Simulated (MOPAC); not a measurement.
# C3H4F2 (SMILES C/C(F)=C/F): MNDOD

Aim: the adiabatic ionisation energy of C3H4F2 at MNDOD, from 2 runs. 

The calculation is run with MOPAC 23.2.5.

10 further runs of the same task are left out: 10 set aside as unsound or not needed.

## 1. The system as given

The species is C3H4F2 (9 atoms), meant as a singlet with charge 0. SMILES: `C/C(F)=C/F`. All atoms were displaced at random from a relaxed shape. The run starts from this shape.

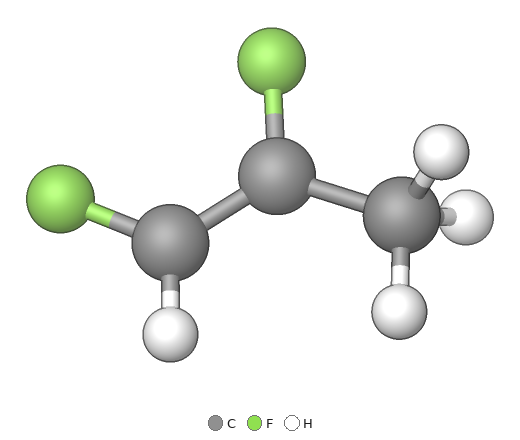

The structure, seen from a chosen angle (carbon grey, fluorine green, hydrogen white).

## 2. A structure relaxation at MNDOD

mol.mop reads:

```
mndod ef disp cycles=300 bonds precise charge=0 gnorm=0.02 aux(precision=6) threads=1


C      0.770078    -0.516839     0.686298
C      0.131001     0.285053    -0.362584
F      0.969511     0.959117    -1.136227
C     -1.202502     0.440242    -0.534980
F     -1.698519     1.213438    -1.494614
H      1.407898    -1.290021     0.217354
H      1.399622     0.085993     1.347113
H      0.010474    -1.050721     1.296203
H     -1.906584    -0.075747     0.063703
```

Command:

```sh
$ mopac mol.mop
```

mol.out:

```text
MOPAC v23.2.5
MNDOD CALCULATION RESULTS
[...]
 *  GNORM      - EXIT WHEN GRADIENT NORM DROPS BELOW 0.020
[...]
           Empirical Formula: C3 H4 F2  =     9 atoms
      MOLECULAR POINT GROUP   :   Cs
[...]
 CYCLE:     1 TIME:   0.004 TIME LEFT:  2.00D  GRAD.:    85.888 HEAT: -87.40566
[...]
 CYCLE:    24 TIME:   0.004 TIME LEFT:  2.00D  GRAD.:     0.020 HEAT: -90.49894
[...]
     SCF FIELD WAS ACHIEVED
[...]
                              SUM =        -90.49894 KCAL/MOL = FINAL HEAT OF FORMATION
          TOTAL ENERGY            =      -1399.32536 EV
          ELECTRONIC ENERGY       =      -3666.86217 EV
          CORE-CORE REPULSION     =       2267.53681 EV
          COSMO AREA              =        107.22 SQUARE ANGSTROMS
          COSMO VOLUME            =         90.96 CUBIC ANGSTROMS
          GRADIENT NORM           =          0.01973          =       0.00658 PER ATOM
          IONIZATION POTENTIAL    =         10.011245 EV
          HOMO LUMO ENERGIES (EV) =        -10.011 -0.054
          NO. OF FILLED LEVELS    =         15
          MOLECULAR WEIGHT        =         78.0614         POINT GROUP:  Cs
[...]
                             CARTESIAN COORDINATES
   1    C        0.775325986    -0.546869674     0.702863836
   2    C        0.150046043     0.320050897    -0.371495466
   3    F        1.000867332     0.970478052    -1.154939949
   4    C       -1.205962495     0.448565773    -0.552534739
   5    F       -1.740033879     1.206178698    -1.491752292
   6    H        1.420297125    -1.328797935     0.251823329
   7    H        1.398633478     0.063731071     1.388051936
   8    H        0.000996426    -1.054997806     1.310809050
   9    H       -1.936328259    -0.074121073     0.076685295
           Empirical Formula: C3 H4 F2  =     9 atoms
      MOLECULAR POINT GROUP   :   Cs
[...]
              NET ATOMIC CHARGES AND DIPOLE CONTRIBUTIONS
  ATOM NO.   TYPE          CHARGE      No. of ELECS.   s-Pop       p-Pop
    1          C           0.063855        3.9361     1.21039     2.72576
    2          C           0.045226        3.9548     1.19765     2.75712
    3          F          -0.173543        7.1735     1.87834     5.29520
    4          C           0.099366        3.9006     1.19744     2.70320
    5          F          -0.172039        7.1720     1.87574     5.29630
    6          H           0.019063        0.9809     0.98094
    7          H           0.019040        0.9810     0.98096
    8          H           0.007754        0.9922     0.99225
    9          H           0.091279        0.9087     0.90872
 DIPOLE           X         Y         Z       TOTAL
 POINT-CHG.    -0.293    -1.877     2.299     2.982
 HYBRID        -0.078    -0.047     0.057     0.108
 SUM           -0.371    -1.925     2.356     3.065
[...]
 * JOB ENDED NORMALLY *
[...]
```

It took 0.08 s on 1 thread of Arm Neoverse N1, shared host.

Steps, from the record of the run:

| step | energy from the first frame kept (eV) | largest force (eV/Å) |
| --- | --- | --- |
| 0 | 0.0000 | 1.9629 |
| 1 | -0.0658 | 2.0792 |
| 2 | -0.0960 | 1.2566 |
| 3 | -0.1180 | 0.6713 |
| 4 | -0.1234 | 0.5527 |
| 5 | -0.1264 | 0.6854 |
| 6 | -0.1305 | 0.3799 |
| 7 | -0.1310 | 0.3816 |
| 8 | -0.1320 | 0.3720 |
| 9 | -0.1321 | 0.3780 |
| 10 | -0.1333 | 0.1331 |
| 11 | -0.1335 | 0.1103 |
| 12 | -0.1338 | 0.0373 |
| 13 | -0.1339 | 0.0300 |
| 14 | -0.1339 | 0.0379 |
| 15 | -0.1340 | 0.0393 |
| 16 | -0.1341 | 0.0163 |
| 17 | -0.1341 | 0.0137 |
| 18 | -0.1341 | 0.0099 |
| 19 | -0.1341 | 0.0041 |
| 20 | -0.1341 | 0.0018 |
| 21 | -0.1341 | 0.0014 |
| 22 | -0.1341 | 0.0012 |
| 23 | -0.1341 | 0.0004 |

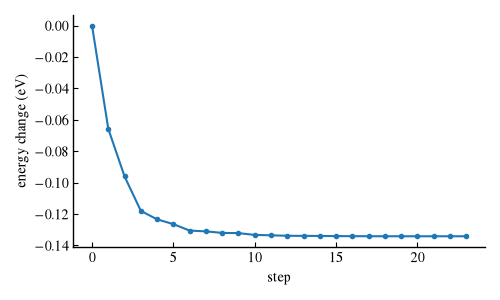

Energy along the run.

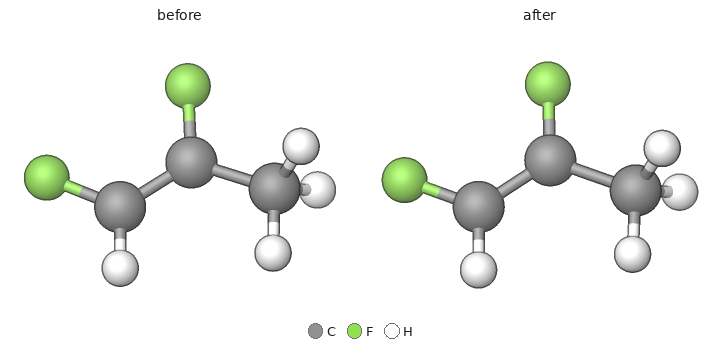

Before and after, at one scale.

After the run. Bond lengths: C1–C2 1.516 Å, C2–F3 1.327 Å, C2–C4 1.374 Å, C4–F5 1.320 Å, C1–H6 1.109 Å, C1–H7 1.109 Å, C1–H8 1.108 Å, C4–H9 1.097 Å. Some angles: C1–C2–F3 115.7°, C1–C2–C4 123.6°, F3–C2–C4 120.6°, C2–C4–F5 123.2°, C2–C1–H6 110.8°, C2–C1–H7 110.8°, C2–C1–H8 111.3°, C2–C4–H9 122.5°, F5–C4–H9 114.4°, H6–C1–H7 108.2°.

## 3. The doublet cation: a geometry optimisation at MNDOD

c3h4f2.mop reads:

```
MNDOD GNORM=0.05 CYCLES=300 CHARGE=1 DISP UHF AUX(PRECISION=9) THREADS=1
job C3H4F2

C 0.775326 1 -0.546870 1 0.702864 1
C 0.150046 1 0.320051 1 -0.371495 1
F 1.000867 1 0.970478 1 -1.154940 1
C -1.205962 1 0.448566 1 -0.552535 1
F -1.740034 1 1.206179 1 -1.491752 1
H 1.420297 1 -1.328798 1 0.251823 1
H 1.398633 1 0.063731 1 1.388052 1
H 0.000996 1 -1.054998 1 1.310809 1
H -1.936328 1 -0.074121 1 0.076685 1
```

Command:

```sh
$ mopac c3h4f2.mop
```

c3h4f2.out (excerpt; [...] marks lines left out):

```text
MOPAC v23.2.5
MNDOD CALCULATION RESULTS
[...]
 *  GNORM      - EXIT WHEN GRADIENT NORM DROPS BELOW 0.050
[...]
           Empirical Formula: C3 H4 F2  =     9 atoms
      MOLECULAR POINT GROUP   :   Cs
[...]
 CYCLE:     1 TIME:   0.004 TIME LEFT:  2.00D  GRAD.:   222.751 HEAT:  133.6135
[...]
 CYCLE:    23 TIME:   0.000 TIME LEFT:  2.00D  GRAD.:     0.047 HEAT:  126.4714
[...]
     SCF FIELD WAS ACHIEVED
[...]
                              SUM =        126.47145 KCAL/MOL = FINAL HEAT OF FORMATION
          TOTAL ENERGY            =      -1389.91682 EV
          ELECTRONIC ENERGY       =      -3651.80151 EV
          CORE-CORE REPULSION     =       2261.88469 EV
          COSMO AREA              =        107.73 SQUARE ANGSTROMS
          COSMO VOLUME            =         91.52 CUBIC ANGSTROMS
          GRADIENT NORM           =          0.04703          =       0.01568 PER ATOM
          IONIZATION POTENTIAL    =         17.038405 EV
          ALPHA SOMO LUMO (EV)    =        -17.038 -8.098
          BETA  SOMO LUMO (EV)    =        -19.648 -8.802
          NO. OF ALPHA ELECTRONS  =         15
          NO. OF BETA  ELECTRONS  =         14
          MOLECULAR WEIGHT        =         78.0614         POINT GROUP:  Cs
[...]
                             CARTESIAN COORDINATES
[...]
              NET ATOMIC CHARGES AND DIPOLE CONTRIBUTIONS
  ATOM NO.   TYPE          CHARGE      No. of ELECS.   s-Pop       p-Pop
    1          C          -0.016975        4.0170     1.22591     2.79107
    2          C           0.330139        3.6699     1.25887     2.41100
    3          F          -0.041392        7.0414     1.87207     5.16932
    4          C           0.314687        3.6853     1.25115     2.43416
    5          F          -0.034362        7.0344     1.86903     5.16534
    6          H           0.102342        0.8977     0.89766
    7          H           0.102383        0.8976     0.89762
    8          H           0.068398        0.9316     0.93160
    9          H           0.174779        0.8252     0.82522
 DIPOLE           X         Y         Z       TOTAL
 POINT-CHG.    -0.802    -2.749     3.358     4.413
 HYBRID        -0.093     0.150    -0.186     0.256
 SUM           -0.894    -2.598     3.172     4.197
[...]
                    (S**2)  =    0.753119
[...]
 * JOB ENDED NORMALLY *
[...]
```

It took 0.1 s on 1 thread of Arm Neoverse N1, shared host.

Steps, from the record of the run:

| step | energy from the first frame kept (eV) | largest force (eV/Å) |
| --- | --- | --- |
| 0 | 0.0000 | 6.4746 |
| 1 | -0.0896 | 5.7091 |
| 2 | -0.2747 | 1.6060 |
| 3 | -0.2915 | 1.4183 |
| 4 | -0.2998 | 0.7276 |
| 5 | -0.3032 | 0.5621 |
| 6 | -0.3057 | 0.3220 |
| 7 | -0.3072 | 0.2499 |
| 8 | -0.3080 | 0.1440 |
| 9 | -0.3083 | 0.1486 |
| 10 | -0.3088 | 0.0813 |
| 11 | -0.3089 | 0.1042 |
| 12 | -0.3092 | 0.0518 |
| 13 | -0.3093 | 0.0295 |
| 14 | -0.3094 | 0.0374 |
| 15 | -0.3095 | 0.0350 |
| 16 | -0.3096 | 0.0258 |
| 17 | -0.3097 | 0.0134 |
| 18 | -0.3097 | 0.0078 |
| 19 | -0.3097 | 0.0045 |
| 20 | -0.3097 | 0.0022 |
| 21 | -0.3097 | 0.0013 |
| 22 | -0.3097 | 0.0013 |

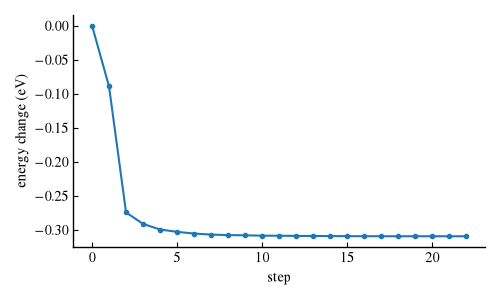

Energy along the run.

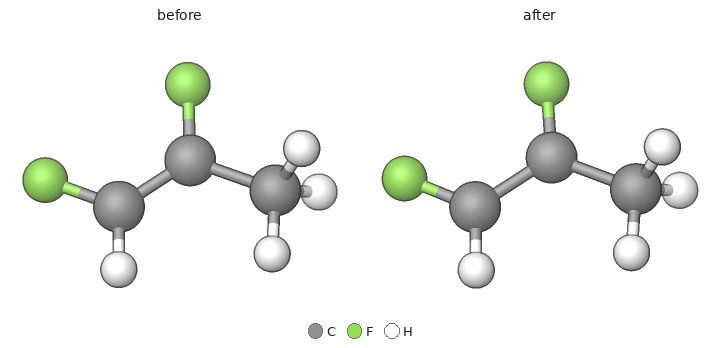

Before and after, at one scale.

After the run. Bond lengths: C1–C2 1.516 Å, C2–F3 1.293 Å, C2–C4 1.471 Å, C4–F5 1.287 Å, C1–H6 1.113 Å, C1–H7 1.113 Å, C1–H8 1.107 Å, C4–H9 1.103 Å. Some angles: C1–C2–F3 118.8°, C1–C2–C4 122.6°, F3–C2–C4 118.5°, C2–C4–F5 121.2°, C2–C1–H6 110.0°, C2–C1–H7 110.0°, C2–C1–H8 111.5°, C2–C4–H9 121.3°, F5–C4–H9 117.5°, H6–C1–H7 107.8°.

## 4. What came out

Level: MNDOD.

| quantity | value |
| --- | --- |
| run 1, MNDOD: total energy at the end | -51.42426 Eh |
| run 1, MNDOD: dipole moment | 3.06 D |
| run 1, MNDOD: HOMO energy | -10.01 eV |
| run 1, MNDOD: LUMO energy | -0.05 eV |
| run 1, MNDOD: HOMO–LUMO gap | 9.96 eV |
| run 1, MNDOD: heat of formation | -90.5 kcal/mol |
| doublet cation: total energy at the end | -51.07850 Eh |
| doublet cation: HOMO energy (over α and β) | -17.04 eV |
| doublet cation: LUMO energy (over α and β) | -8.80 eV |
| doublet cation: heat of formation | 126.5 kcal/mol |
| doublet cation: ⟨S²⟩ | 0.753 |
| adiabatic ionisation energy (to the doublet cation, no zero-point term) | 9.409 eV |

The adiabatic ionisation energy (to the doublet cation, no zero-point term) is 9.41 eV (908 kJ/mol). The optimisation (run 1, MNDOD) took 23 steps and changed the energy by -0.134 eV. The optimisation (doublet cation) took 22 steps and changed the energy by -0.310 eV.
